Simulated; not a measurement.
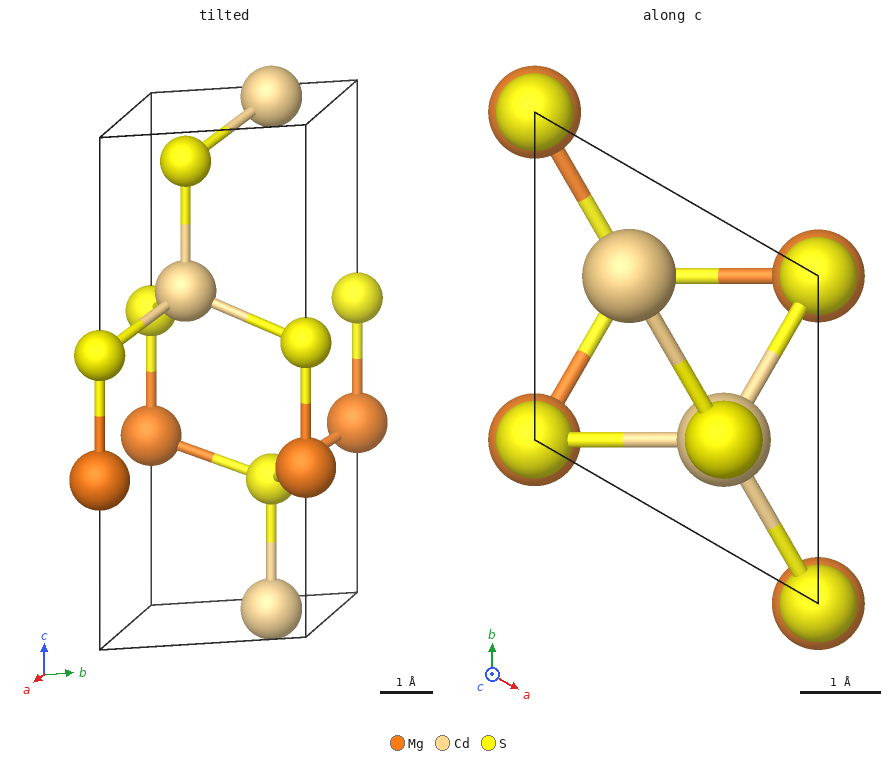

We look at a ball-and-stick model of the crystal slightly off an axis and along the c axis. The lines enclose the conventional unit cell; boundary atoms appear with their images.

MgCd2S3, space group P3m1 (No. 156), a = 4.139 Å, b = 4.139 Å, c = 10.121 Å, α = 90.00°, β = 90.00°, γ = 120.00°. Its origin is a structure type filled with these elements by a generator (whether the compound takes this form wasn't checked). Earlier steps of the study, as a rule a relaxation of our own, may have changed the cell and positions, so they can lie some per cent off the listed ones. It went into a calculation with the program.

This one geometry was computed with an electronic-structure code (DFT, plane waves, PAW) at three levels of theory: LDA, HSE06 and PBE.

### Which level gives the highest pressure at this volume, and what does that say about its equilibrium volume?

Highest: PBE (0.0 GPa), which points to the largest equilibrium volume. Lowest, with the smallest volume: LDA (-4.3 GPa). Levels within 0.5 GPa of each other can't be told apart.

### How does the band gap change with the level of theory?

LDA: a gap of 1.26 eV, direct; PBE: a gap of 1.53 eV, direct; HSE06: a gap of 2.54 eV, direct.

### Collect the results in a table.

| level | cutoff (eV) | k-mesh of the run's cell | gap (eV) | pressure (GPa) |
| --- | --- | --- | --- | --- |
| LDA | 420 | 12×12×4 | 1.26 | -4.3 |
| HSE06 | 420 | 6×6×2 | 2.54 | -1.1 |
| PBE | 420 | 12×12×4 | 1.53 | 0.0 |

Gaps are taken on the k-mesh, the band path or extra points of each run.

Wall times with 6 atoms in the input: LDA single point, 36 s; PBE single point, 36 s; HSE06 single point, 3.9 min. They ran on 4 threads of Intel Xeon 6975P-C (Granite Rapids). Launch command: `dft run input.yaml --threads 4 --pin off --max-ram 8192MiB --backend cpu --events-out ev --progress --plain --runs-dir out`. Each time covers all that its run computed. The hosts were shared, and the program was a development build.
